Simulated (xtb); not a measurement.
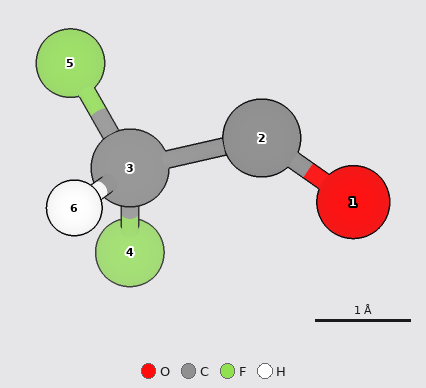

Fig. 1: The structure (ball-and-stick view, seen at a tilt; atoms are numbered from 1 in the order of the input). Bond lengths as drawn: C–C 1.51 Å, C–F 1.35 to 1.36 Å, C–H 1.11 Å and C–O 1.18 Å.

Frequency calculation, with input and output: C$_{2}$HF$_{2}$O

The run: frequency calculation of C$_{2}$HF$_{2}$O, multiplicity 2, SMILES O=[C]C(F)F. Method and program: GFN2-xTB (xtb 6.7.1).

The geometry was optimised with GFN2-xTB.

**Output**
```
* xtb version 6.7.1
   ID    Z sym.   atoms
    1    8 O      1
    2    6 C      2, 3
    3    9 F      4, 5
    4    1 H      6

           -------------------------------------------------
          |                Calculation Setup                |
           -------------------------------------------------

          program call               : xtb -I xtb.inp --gfn2 --hess --chrg 0 -u 1 -- mol.xyz
          coordinate file            : mol.xyz
          omp threads                :                     1

           -------------------------------------------------
          |                 G F N 2 - x T B                 |
           -------------------------------------------------

      * Hamiltonian:
        H0-scaling (s, p, d)           1.850000    2.230000    2.230000
        zeta-weighting                 0.500000
      * Dispersion:
        s8                             2.700000
        a1                             0.520000
        a2                             5.000000
        s9                             5.000000
      * Repulsion:
        kExp                           1.500000    1.000000
        rExp                           1.000000
      * Coulomb:
        alpha                          2.000000
        third order                    shell-resolved
        anisotropic                    true
        a3                             3.000000
        a5                             4.000000
        cn-shift                       1.200000
        cn-exp                         4.000000
        max-rad                        5.000000

          ...................................................
          :                      SETUP                      :
          :.................................................:
          :  # basis functions                  21          :
          :  # atomic orbitals                  21          :
          :  # shells                           11          :
          :  # electrons                        29          :
          :  max. iterations                   250          :
          :  Hamiltonian                  GFN2-xTB          :
          :  restarted?                      false          :
          :  GBSA solvation                  false          :
          :  PC potential                    false          :
          :  electronic temp.          300.0000000     K    :
          :  accuracy                    1.0000000          :
          :  -> integral cutoff          0.2500000E+02      :
          :  -> integral neglect         0.1000000E-07      :
          :  -> SCF convergence          0.1000000E-05 Eh   :
          :  -> wf. convergence          0.1000000E-03 e    :
          :  Broyden damping             0.4000000          :
          :  net charge                          0          :
          :  unpaired electrons                  1          :
          ...................................................

 iter      E             dE          RMSdq      gap      omega  full diag
   1    -18.2900827 -0.182901E+02  0.578E+00    1.52       0.0  T
   2    -18.3051579 -0.150752E-01  0.317E+00    1.53       1.0  T
   3    -18.3052966 -0.138684E-03  0.111E+00    1.45       1.0  T
   4    -18.3063468 -0.105025E-02  0.165E-01    1.46       1.0  T
   5    -18.3063769 -0.301272E-04  0.114E-01    1.47       1.0  T
   6    -18.3064164 -0.394418E-04  0.279E-02    1.47       1.5  T
   7    -18.3064163  0.125903E-06  0.818E-03    1.47       5.0  T
   8    -18.3064166 -0.336110E-06  0.148E-03    1.47      27.6  T
   9    -18.3064166 -0.447844E-08  0.273E-04    1.47     149.4  T
  10    -18.3064166 -0.261657E-10  0.705E-05    1.47     579.3  T

   *** convergence criteria satisfied after 10 iterations ***

         #    Occupation            Energy/Eh            Energy/eV
      -------------------------------------------------------------
         1        2.0000           -0.8786599             -23.9096
       ...           ...                  ...                  ...
         9        2.0000           -0.5961461             -16.2220
        10        2.0000           -0.5801056             -15.7855
        11        2.0000           -0.5470854             -14.8870
        12        2.0000           -0.5377978             -14.6342
        13        2.0000           -0.5358201             -14.5804
        14        2.0000           -0.5077625             -13.8169
        15        1.0000           -0.3692565             -10.0480 (HOMO)
        16                         -0.3154133              -8.5828 (LUMO)
        17                          0.0245677               0.6685
        18                          0.0459203               1.2496
        19                          0.0993759               2.7042
        20                          0.1099811               2.9927
        21                          0.6412566              17.4495
      -------------------------------------------------------------
                  HL-Gap            0.0538432 Eh            1.4651 eV
             Fermi-level           -0.3904222 Eh          -10.6239 eV

 SCC (total)                   0 d,  0 h,  0 min,  0.004 sec
 SCC setup                      ...        0 min,  0.000 sec (  2.272%)
 Dispersion                     ...        0 min,  0.000 sec (  0.805%)
 classical contributions        ...        0 min,  0.000 sec (  0.345%)
 integral evaluation            ...        0 min,  0.001 sec ( 15.943%)
 iterations                     ...        0 min,  0.002 sec ( 49.361%)
 molecular gradient             ...        0 min,  0.001 sec ( 27.155%)
 printout                       ...        0 min,  0.000 sec (  3.846%)

         :::::::::::::::::::::::::::::::::::::::::::::::::::::
         ::                     SUMMARY                     ::
         :::::::::::::::::::::::::::::::::::::::::::::::::::::
         :: total energy             -18.210040891952 Eh    ::
         :: gradient norm              0.000056954567 Eh/a0 ::
         :: HOMO-LUMO gap              1.465147861262 eV    ::
         ::.................................................::
         :: SCC energy               -18.306416411193 Eh    ::
         :: -> isotropic ES            0.034850615870 Eh    ::
         :: -> anisotropic ES          0.002480159369 Eh    ::
         :: -> anisotropic XC         -0.010710825779 Eh    ::
         :: -> dispersion             -0.002210269691 Eh    ::
         :: repulsion energy           0.096375519241 Eh    ::
         :: add. restraining           0.000000000000 Eh    ::
         :: total charge               0.000000000000 e     ::
         :::::::::::::::::::::::::::::::::::::::::::::::::::::

           -------------------------------------------------
          |                Numerical Hessian                |
           -------------------------------------------------
step length          :   0.00500
SCC accuracy         :   0.30000
Hessian scale factor :   1.00000
frozen atoms in %    :   0.00000    0
RMS gradient         :   0.00006
estimated CPU  time      0.00 min

writing file <hessian>.

 projected vibrational frequencies (cm⁻¹)
eigval :       -0.00    -0.00    -0.00    -0.00     0.00     0.00
eigval :      130.40   201.66   421.51   523.40   557.83   802.40
eigval :      992.29  1075.92  1181.77  1214.32  1958.23  2831.45
           -------------------------------------------------
          |                Property Printout                |
           -------------------------------------------------

    * Orbital Energies and Occupations

         #    Occupation            Energy/Eh            Energy/eV
      -------------------------------------------------------------
         1        2.0000           -0.8786602             -23.9096
       ...           ...                  ...                  ...
         3        2.0000           -0.7873420             -21.4247
         4        2.0000           -0.7067382             -19.2313
         5        2.0000           -0.6568329             -17.8733
         6        2.0000           -0.6341549             -17.2562
         7        2.0000           -0.6245222             -16.9941
         8        2.0000           -0.6174215             -16.8009
         9        2.0000           -0.5961464             -16.2220
        10        2.0000           -0.5801059             -15.7855
        11        2.0000           -0.5470856             -14.8870
        12        2.0000           -0.5377981             -14.6342
        13        2.0000           -0.5358202             -14.5804
        14        2.0000           -0.5077627             -13.8169
        15        1.0000           -0.3692568             -10.0480 (HOMO)
        16                         -0.3154135              -8.5828 (LUMO)
        17                          0.0245671               0.6685
        18                          0.0459197               1.2495
        19                          0.0993755               2.7041
        20                          0.1099805               2.9927
        21                          0.6412563              17.4495
      -------------------------------------------------------------
                  HL-Gap            0.0538432 Eh            1.4651 eV
             Fermi-level           -0.3904224 Eh          -10.6239 eV

     #   Z          covCN         q      C6AA      α(0)
     1   8 O        0.856    -0.158    17.394     5.592
     2   6 C        1.834     0.138    27.794     8.517
     3   6 C        3.466     0.304    17.754     6.332
     4   9 F        0.786    -0.193    11.163     3.947
     5   9 F        0.787    -0.195    11.181     3.950
     6   1 H        0.922     0.104     1.751     2.069

 Mol. C6AA /au·bohr⁶  :        462.774688
 Mol. C8AA /au·bohr⁸  :      10264.128540
 Mol. α(0) /au        :         30.406324

Wiberg/Mayer (AO) data.
largest (>0.10) Wiberg bond orders for each atom

 ---------------------------------------------------------------------------
     #   Z sym  total        # sym  WBO       # sym  WBO       # sym  WBO
 ---------------------------------------------------------------------------
     1   8 O    2.360 --     2 C    2.256
     2   6 C    3.329 --     1 O    2.256     3 C    0.979
     3   6 C    3.863 --     2 C    0.979     5 F    0.967     4 F    0.952
                             6 H    0.916
     4   9 F    1.082 --     3 C    0.952
     5   9 F    1.071 --     3 C    0.967
     6   1 H    0.989 --     3 C    0.916
 ---------------------------------------------------------------------------

Topologies differ in total number of bonds
Writing topology from bond orders to xtbtopo.mol

molecular dipole:
                 x           y           z       tot (Debye)
 q only:        0.190       0.349       0.573
   full:        0.061       0.379       0.707       2.044
molecular quadrupole (traceless):
                xx          xy          yy          xz          yz          zz
 q only:        0.399      -0.017      -1.291      -1.069       2.335       0.892
  q+dip:       -0.242      -0.883      -1.445      -1.693       3.714       1.688
   full:       -0.261      -0.420      -2.015      -1.609       3.918       2.276

           -------------------------------------------------
          |               Frequency Printout                |
           -------------------------------------------------
 projected vibrational frequencies (cm⁻¹)
eigval :       -0.00    -0.00    -0.00    -0.00     0.00     0.00
eigval :      130.40   201.66   421.51   523.40   557.83   802.40
eigval :      992.29  1075.92  1181.77  1214.32  1958.23  2831.45
 reduced masses (amu)
   1: 15.61   2: 17.55   3: 16.01   4: 17.45   5: 16.30   6: 16.00   7: 13.92   8: 17.21
   9: 16.43  10: 16.29  11: 13.39  12: 11.75  13: 13.88  14: 13.42  15:  4.03  16:  2.50
  17: 13.63  18:  1.72
 IR intensities (km·mol⁻¹)
   1:  0.18   2:  1.90   3:  0.01   4:  0.81   5:  0.34   6:  1.73   7:  4.61   8:  3.49
   9: 12.63  10: 15.14  11: 20.04  12:  6.14  13:199.68  14:155.99  15: 23.71  16:  9.14
  17:151.38  18:  9.83
 Raman intensities (Ä⁴*amu⁻¹)
Molecule has no symmetry elements
It seems to be the C1 point group
   1:  0.00   2:  0.00   3:  0.00   4:  0.00   5:  0.00   6:  0.00   7:  0.00   8:  0.00
   9:  0.00  10:  0.00  11:  0.00  12:  0.00  13:  0.00  14:  0.00  15:  0.00  16:  0.00
  17:  0.00  18:  0.00
 output can be read by thermo (or use thermo option).
 writing <g98.out> molden fake output.
 recommended (thermochemical) frequency scaling factor: 1.0
           -------------------------------------------------
          |             Thermodynamic Functions             |
           -------------------------------------------------

c1  symmetry found (for desy threshold:  0.10E-02) used in thermo

          ...................................................
          :                      SETUP                      :
          :.................................................:
          :  # frequencies                          12      :
          :  # imaginary freq.                       0      :
          :  linear?                             false      :
          :  only rotor calc.                    false      :
          :  symmetry                               c1      :
          :  rotational number                       1      :
          :  scaling factor                  1.0000000      :
          :  rotor cutoff                   50.0000000 cm⁻¹ :
          :  imag. cutoff                  -20.0000000 cm⁻¹ :
          :.................................................:

    mode    ω/cm⁻¹     T·S(HO)/kcal·mol⁻¹    T·S(FR)/kcal·mol⁻¹   T·S(vib)
   ------------------------------------------------------------------------
       1    130.40    -0.87662 ( 97.88%)    -0.77225 (  2.12%)    -0.87441
       2    201.66    -0.63144 ( 99.62%)    -0.64320 (  0.38%)    -0.63148
   ------------------------------------------------------------------------

   temp. (K)  partition function   enthalpy   heat capacity  entropy
                                   cal/mol     cal/K/mol   cal/K/mol   J/K/mol
 298.15  VIB   4.81                 1314.636      9.243      7.524
         ROT  0.770E+05              888.752      2.981     25.340
         INT  0.370E+06             2203.388     12.224     32.864
         TR   0.680E+27             1481.254      4.968     38.999
         TOT                        3684.6419    17.1920    71.8630   300.6747

       T/K    H(0)-H(T)+PV         H(T)/Eh          T*S/Eh         G(T)/Eh
   ------------------------------------------------------------------------
    298.15    0.587185E-02    0.329619E-01    0.341444E-01   -0.118251E-02
   ------------------------------------------------------------------------

         :::::::::::::::::::::::::::::::::::::::::::::::::::::
         ::                  THERMODYNAMIC                  ::
         :::::::::::::::::::::::::::::::::::::::::::::::::::::
         :: total free energy         -18.211223402084 Eh   ::
         ::.................................................::
         :: total energy              -18.210040891964 Eh   ::
         :: zero point energy           0.027090053679 Eh   ::
         :: G(RRHO) w/o ZPVE           -0.028272563799 Eh   ::
         :: G(RRHO) contrib.           -0.001182510120 Eh   ::
         :::::::::::::::::::::::::::::::::::::::::::::::::::::

           -------------------------------------------------
          | TOTAL ENERGY              -18.210040891964 Eh   |
          | TOTAL ENTHALPY            -18.177078987607 Eh   |
          | TOTAL FREE ENERGY         -18.211223402084 Eh   |
          | GRADIENT NORM               0.000056763691 Eh/α |
          | HOMO-LUMO GAP               1.465148903507 eV   |
           -------------------------------------------------

------------------------------------------------------------------------
------------------------------------------------------------------------
 total:
 *  cpu-time:     0 d,  0 h,  0 min,  0.096 sec
 * ratio c/w:     0.995 speedup
 SCF:
 *  cpu-time:     0 d,  0 h,  0 min,  0.004 sec
 * ratio c/w:     0.999 speedup
 analytical hessian:
 *  cpu-time:     0 d,  0 h,  0 min,  0.080 sec
 * ratio c/w:     0.994 speedup
```

**File vibspectrum**
```
$vibrational spectrum
#  mode     symmetry     wave number   IR intensity    selection rules
#                         cm**(-1)      (km*mol⁻¹)        IR
     1                      -0.00         0.00000          -
     2                      -0.00         0.00000          -
     3                      -0.00         0.00000          -
     4                      -0.00         0.00000          -
     5                       0.00         0.00000          -
     6                       0.00         0.00000          -
     7        a            130.40         4.60858         YES
     8        a            201.66         3.49324         YES
     9        a            421.51        12.63350         YES
    10        a            523.40        15.13951         YES
    11        a            557.83        20.03596         YES
    12        a            802.40         6.14364         YES
    13        a            992.29       199.68496         YES
    14        a           1075.92       155.99007         YES
    15        a           1181.77        23.71497         YES
    16        a           1214.32         9.14375         YES
    17        a           1958.23       151.38408         YES
    18        a           2831.45         9.83144         YES
$end
```

**Standard error**
```
normal termination of xtb
```

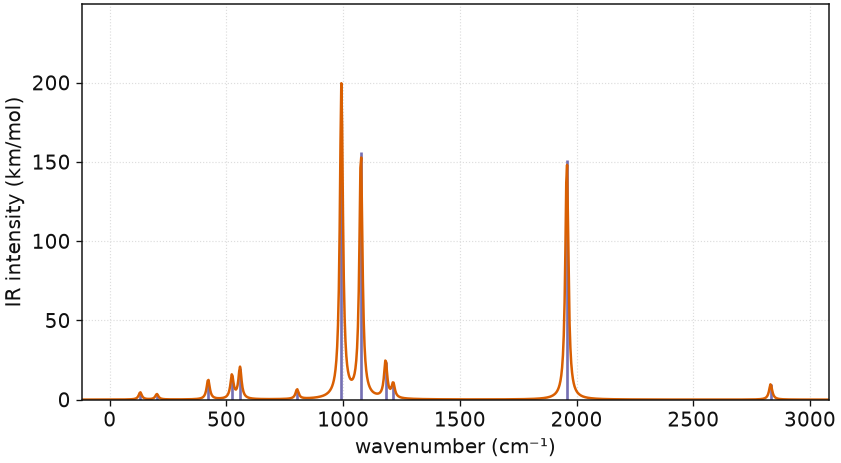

Fig. 2: Harmonic infrared spectrum, unscaled: sticks (degenerate modes added up, dark ones marked on the axis) with a Lorentzian envelope of 16 cm⁻¹ full width, scaled to the tallest stick. 12 modes from 130 to 2831 cm⁻¹, none imaginary. The strongest line is at 992 cm⁻¹ (200 km/mol). All modes, in cm⁻¹ (km/mol): 130 (4.6), 202 (3.5), 422 (12.6), 523 (15.1), 558 (20), 802 (6.1), 992 (200), 1076 (156), 1182 (24), 1214 (9.1), 1958 (151), 2831 (9.8).

This output came from the following input.

**Input (mol.xyz)**
```
6
C2HF2O
O      0.87340700    -1.72690400     0.57855700
C      0.91137700    -0.61061400     0.20232500
C     -0.19684300     0.37141300    -0.08265300
F     -1.31560500    -0.21901200    -0.56841300
F      0.17823400     1.29201800    -0.98919300
H     -0.45057000     0.89311000     0.85938600
```

**File xtb.inp**
```
$symmetry
   desy=0.001
$end
```

Launch command:
```bash
xtb -I xtb.inp --gfn2 --hess --chrg 0 -u 1 -- mol.xyz | tee xtb.out
```

**Results in brief**

```csv
quantity,value
outcome,converged
electrons treated,29
total energy,−18.210041 hartree
dispersion energy,−0.002210 hartree
basis functions,21
zero-point energy,0.027090 hartree
dipole moment,2.04 D
"wavenumbers, lowest and highest",130 and 2831 cm⁻¹
hardware,"1 thread of Intel Xeon @ 2.70GHz, 189 GiB of memory available, shared host"
peak memory,0.071 GiB
```

**Remarks**

Settings chosen away from the usual ones: method = gfn2-xtb; task = frequencies; x = {"symmetry_threshold": 0.001}; geo = {"prev": "A"}. The record of the run, not the program, notes: no spin polarisation: high-spin states lie too high.
